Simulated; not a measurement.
# F$_{3}$HOTi (Ti(OH)F3): what the fields show

The calculation's input:

```
crystal:
  periodic: [false, false, false]
  atoms:
    - {symbol: Ti, position_ang: [-0.064833, -0.120655, -0.411610]}
    - {symbol: O, position_ang: [-0.038828, -0.046724, 1.359618]}
    - {symbol: H, position_ang: [0.301860, 0.564039, 2.035957]}
    - {symbol: F, position_ang: [1.576376, -0.110981, -1.027325]}
    - {symbol: F, position_ang: [-0.877989, 1.294986, -1.049922]}
    - {symbol: F, position_ang: [-0.896587, -1.580665, -0.906718]}
basis:
  gaussian: {orbitals: def2-TZVP, initial_orbitals: start.molden}
hamiltonian: {xc: pbe0, dispersion: d4}
scf: {omitted_lower_state_checks: [starts]}
output: {forces: true, orbitals: {seedname: orbitals}}
```

Command:

```sh
dft run in.yaml --threads 4 --pin off --events-out ev --progress --plain --max-ram 3916MiB
```

Geometry: PBE-D4/def2-SVP; not at a stationary point (largest force 0.7 eV/Å).

The calculation used RKS PBE0-D4/def2-TZVP.

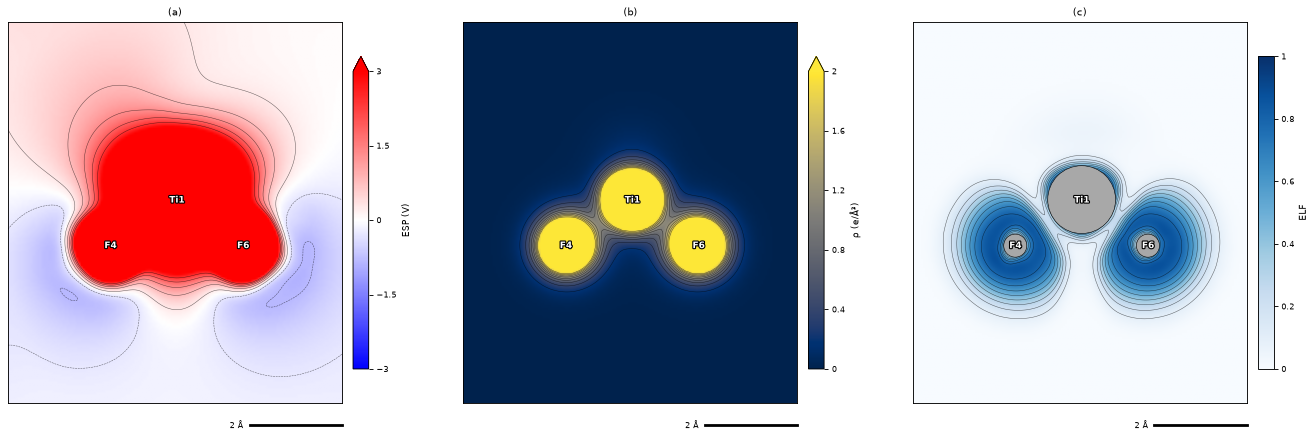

Figure 1. (a) molecular electrostatic potential; (b) total electron density; (c) electron localisation function on the plane of atoms F4, Ti1 and F6. Grey discs cover the atomic cores in the ELF map.

### Describe what can be read from this map.

- The section cuts through Ti and F sites.
- Ti–F (1.75 Å): ρ is about 1.1 e/Å³ halfway; the ELF peaks at about 0.80 in the valence shell of F, 0.5 Å from its nucleus, and drops to about 0.25 between the two atoms.
- In this plane, outside the dense part of the molecule, the potential is most negative (−0.9 V) near F6.

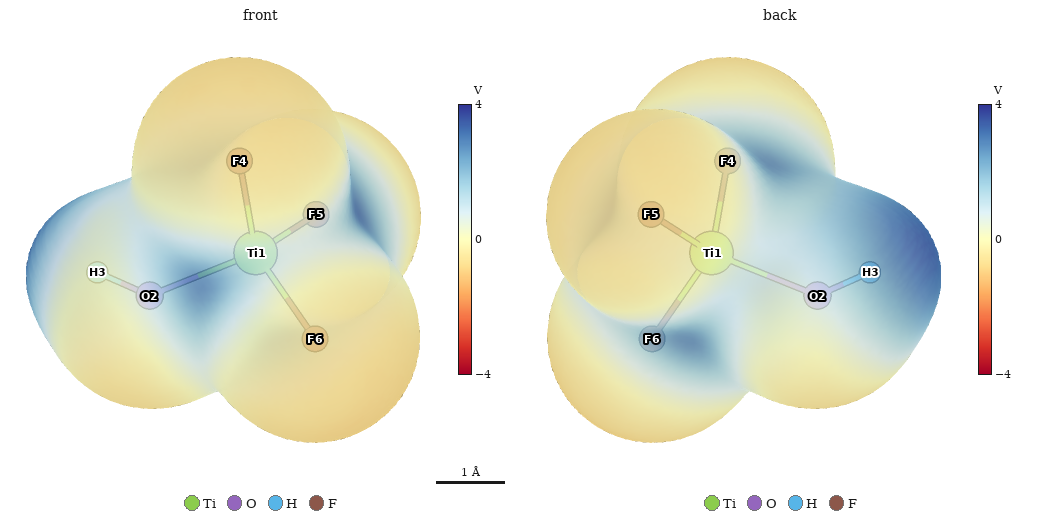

Figure 2. The electrostatic potential painted on the density surface at 0.002 e/bohr³, seen from the front and from behind; red is negative and blue positive.

### Describe the electrostatic potential map.

The most negative region (about −0.9 V) lies over F4 and F6, the most positive (about +3.4 V) over H3.

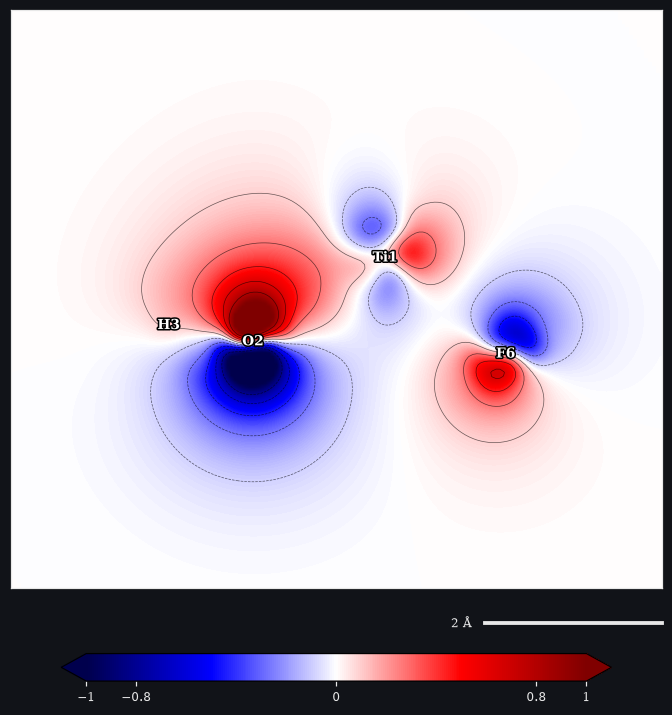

Figure 3. The HOMO−1 on the plane of atoms Ti1, O2 and H3 (values in Å⁻³ᐟ²; the overall sign is arbitrary).

### Describe this orbital and give its energy.

By Hirshfeld shares it lies mainly on O2 (about 75 %), Ti1 (about 10 %) and F6 (about 10 %); largely a lone pair of O2. Its energy is −10.81 eV.

Time and hardware: the PBE0-D4/def2-TZVP single point behind this (6 atoms in its input) took 2.4 s on 4 threads of Arm Neoverse V1. The host was shared, and the program was a development build.
